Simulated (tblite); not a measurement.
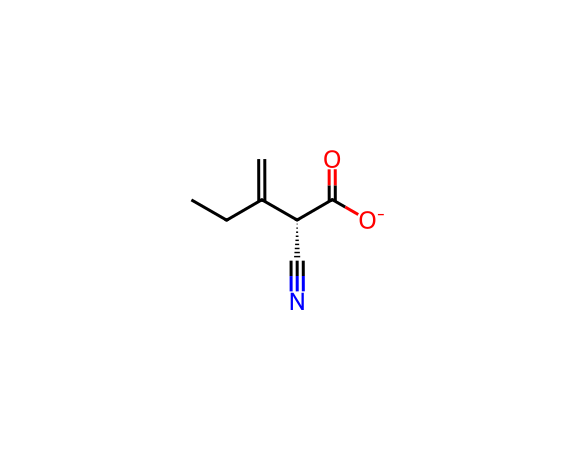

(Drawn from a calculation with tblite.)

Skeletal drawing of a molecule. Charge −1, singlet.

Q: Give its SMILES.

A: C=C(CC)[C@@H](C#N)C(=O)[O-]

Q: Give the formula, hydrogens included.

A: C7H8NO2, charge -1.

Q: An optimisation with GFN2-xTB gave a structure of which point group?

A: C1.

Run time: the GFN2-xTB harmonic vibrations run behind this (18 atoms in its input) took 1.1 s on one thread of Intel Xeon, with a peak memory of 0.18 GiB. The host was shared with other jobs.
